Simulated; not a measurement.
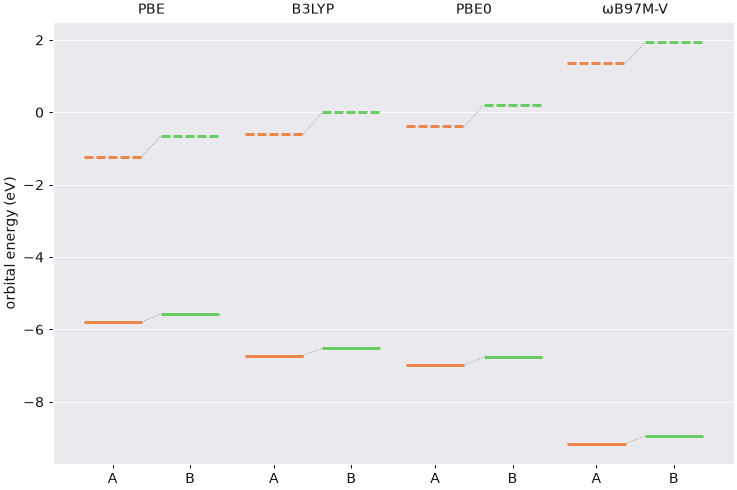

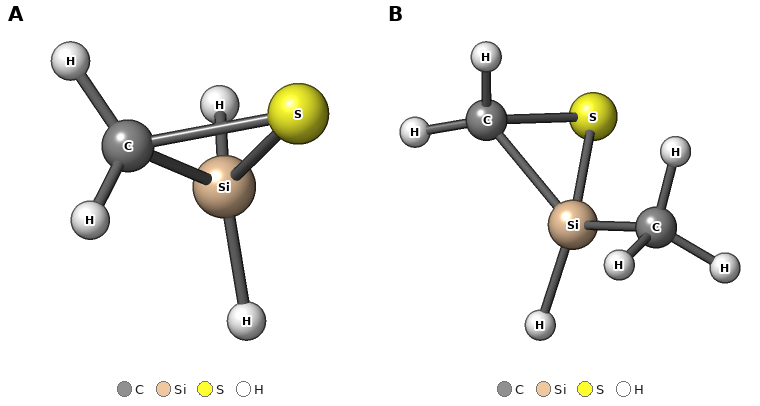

One change: A, CH₄SSi (SMILES C1[SiH2]S1), becomes B, C₂H₆SSi (SMILES C[Si@H]1CS1). H on Si is replaced by CH₃. HOMO (solid) and LUMO (dashed) computed in def2-TZVPP at PBE0-D4/def2-TZVP geometries, both minima by their frequencies, gas phase. Empty levels above zero depend strongly on the basis.

Question: What does the change do to HOMO and LUMO?

Answer: PBE: the HOMO rises by 0.22 eV, the LUMO rises by 0.58 eV, and the separation goes from 4.57 to 4.93 eV. B3LYP: the HOMO rises by 0.21 eV, the LUMO rises by 0.60 eV, and the separation goes from 6.12 to 6.51 eV. PBE0: the HOMO rises by 0.22 eV, the LUMO rises by 0.60 eV, and the separation goes from 6.60 to 6.98 eV. ωB97M-V: the HOMO rises by 0.21 eV, the LUMO rises by 0.57 eV, and the separation goes from 10.51 to 10.88 eV.

Question: Do the functionals agree on the effect?

Answer: They agree on the direction for both levels; the HOMO shift lies between 0.21 and 0.22 eV and the LUMO shift between 0.57 and 0.60 eV, while the separations themselves differ by up to 5.9 eV between functionals.
